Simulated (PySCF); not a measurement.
**Core-level calculation of CF4**

CF4, computed with delta-SCF UKS SCAN, def2-TZVP on the ionised atom, pcseg-1 elsewhere, spin-free X2C (PySCF 2.14.0).

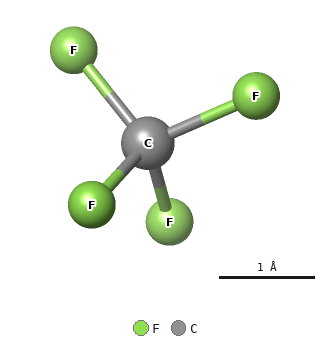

*The structure (ball-and-stick view, seen at a tilt).*

Bond lengths as drawn: C–F 1.31 to 1.32 Å.

## The input
```
{"job": {"kind": "xps", "basis": "def2-TZVP"}, "charge": 0, "multiplicity": 1}
F      0.395217     1.098342    -0.607495
C      0.006781    -0.006829    -0.007546
F     -0.505313    -0.831577    -0.895570
F      1.039348    -0.576436     0.573918
F     -0.902453     0.282530     0.898792
```

The first line tells a small driver script what to run in PySCF; the rest is the geometry in Å.

Hardware: 1 CPU thread, shared host.

Launch command:
```bash
OMP_NUM_THREADS=1 python <driver script> task.json out
```

## The program's output
```
ground state, core basis on atom 0 (F), 87 functions
  cycle   1  E = -437.57588432  |g| = 9.53e-01
  cycle   2  E = -437.32688232  |g| = 1.61e+00
  cycle   3  E = -437.71926659  |g| = 3.63e-02
  cycle   4  E = -437.71932980  |g| = 3.39e-02
  cycle   5  E = -437.71948692  |g| = 5.98e-03
  cycle   6  E = -437.71949122  |g| = 1.17e-03
  cycle   7  E = -437.71949199  |g| = 3.06e-04
  E(ground) = -437.70950743 Eh
hole in F 1s of atom 0
  cycle   1  E = -411.29220551  |g| = 2.45e+00
  cycle   2  E = -411.14481719  |g| = 1.94e+00
  cycle   3  E = -411.99868549  |g| = 6.41e-01
  cycle   4  E = -412.09211018  |g| = 3.46e-01
  cycle   5  E = -412.12828951  |g| = 3.47e-02
  cycle   6  E = -412.12864703  |g| = 9.27e-03
  cycle   7  E = -412.12867844  |g| = 1.18e-03
  cycle   8  E = -412.12867869  |g| = 9.00e-04
  cycle   9  E = -412.12867858  |g| = 2.85e-04
  E(ion) = -412.12716107 Eh   <S^2> = 0.7562   hole on atom = 1.000   binding energy = 696.131 eV
ground state, core basis on atom 1 (C), 87 functions
  cycle   1  E = -437.69307017  |g| = 1.07e-01
  cycle   2  E = -437.69017321  |g| = 1.73e-01
  cycle   3  E = -437.69472775  |g| = 6.83e-03
  cycle   4  E = -437.69473185  |g| = 3.77e-03
  cycle   5  E = -437.69473470  |g| = 7.38e-04
  cycle   6  E = -437.69473400  |g| = 1.32e-04
  E(ground) = -437.68104533 Eh
hole in C 1s of atom 1
  cycle   1  E = -426.11239197  |g| = 1.47e+00
  cycle   2  E = -424.91870139  |g| = 2.29e+00
  cycle   3  E = -426.50259179  |g| = 5.54e-01
  cycle   4  E = -426.58905125  |g| = 1.32e-01
  cycle   5  E = -426.59432003  |g| = 1.64e-02
  cycle   6  E = -426.59443349  |g| = 3.97e-03
  cycle   7  E = -426.59444455  |g| = 3.06e-03
  cycle   8  E = -426.59444655  |g| = 2.03e-03
  cycle   9  E = -426.59445039  |g| = 1.98e-04
  E(ion) = -426.58521129 Eh   <S^2> = 0.7685   hole on atom = 1.000   binding energy = 301.933 eV
```

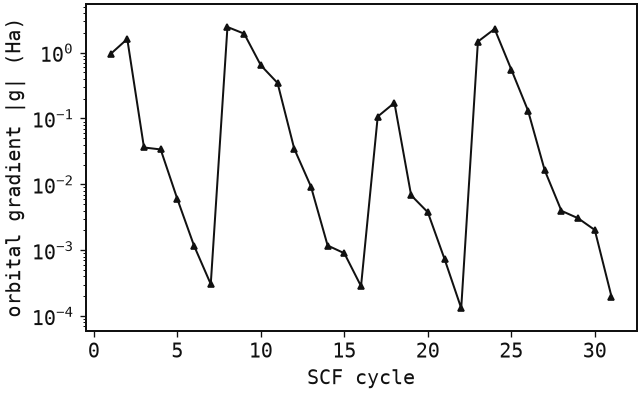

*Convergence of the self-consistent field: orbital gradient |g| against the SCF cycle.*

All cycles printed in the log are drawn one after another.

## Results in brief

```csv
quantity,value
outcome,converged
wall time,6.2 s
peak memory,0.41 GiB
```

Hardware: one thread of Arm Neoverse N1. The machine was shared with other jobs.
